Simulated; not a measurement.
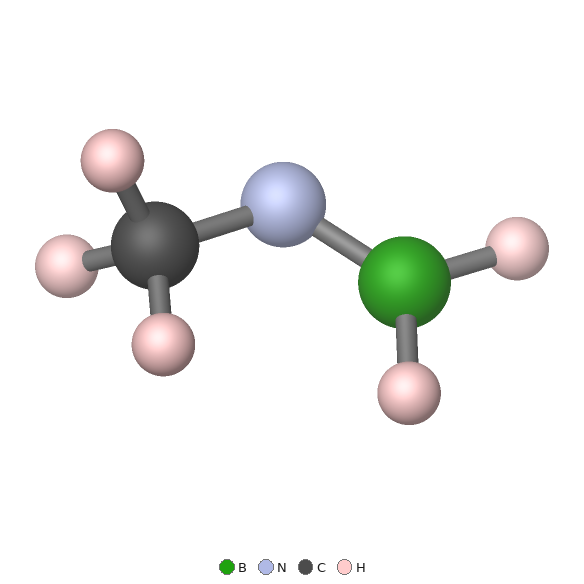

The species has charge −1 and is a spin singlet. The computed structure is the end point of a PBE-D4/def2-SVPD optimisation. No frequency run is at hand to confirm it as a minimum. Level of theory: RKS PBE-D4/def2-SVPD.

Estimate the dispersion correction.

−12.0 kJ/mol.

Timing: the run behind this (8 atoms in its input) needed 30 s of wall time on 2 threads of Arm Neoverse V2. The host was shared, so the time is rough. The program was a development build.
